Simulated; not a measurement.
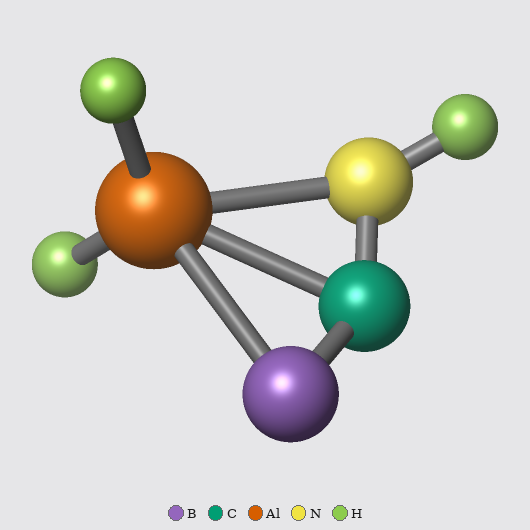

Computed geometry: PBE0-D4/def2-TZVP optimisation. No frequency run is at hand to confirm it as a minimum. Method: RKS PBE0-D4/def2-TZVPP.

**Give the HOMO energy (Kohn–Sham orbital) at this level.**

−6.53 eV.

**Estimate the dispersion correction.**

−11.8 kJ/mol.

**What is the LUMO energy (Kohn–Sham orbital)?**

−3.87 eV.

Time and hardware: a run of the PBE0-D4/def2-TZVPP calculation behind this (7 atoms in its input) took 4.1 s of wall time on 2 threads of Intel Xeon Platinum 8259CL. The host was shared with other jobs. The program was a development build.
